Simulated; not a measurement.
# Layer-resolved density of states of nine layers of Li₂S(110)

The density of states of nine layers of Li₂S(110), projected onto the atoms of each layer (PBE, 6 × 6 k-points in the plane). Symbols along the top name the layers, the dashed line is the valence edge. The brightest or darkest 1 % of values share one colour.

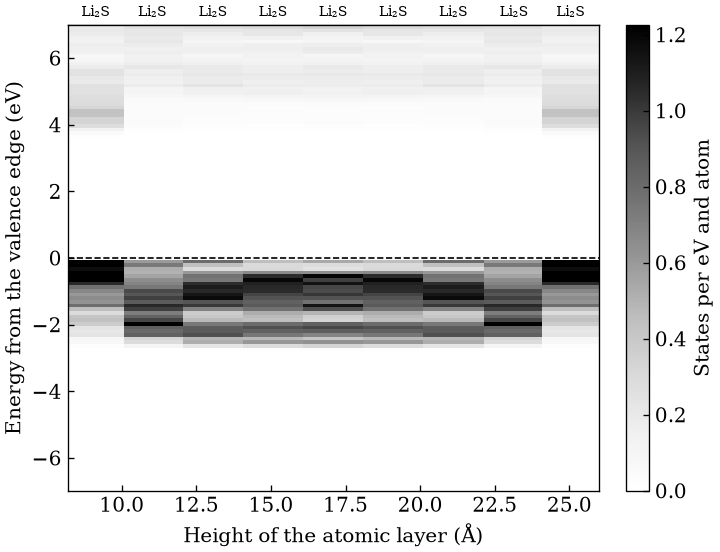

On this mesh of k-points the gap is 3.51 eV, and no layer has states in it.

Unless a measurement is named, the values are calculated.

Cost of the run (relaxation of atoms and DOS, PBE, Li2S, 27 atoms, k-mesh 6×6×1, cutoff 420 eV): 3.8 min of wall time on 4 threads of Arm Neoverse V1, shared host.
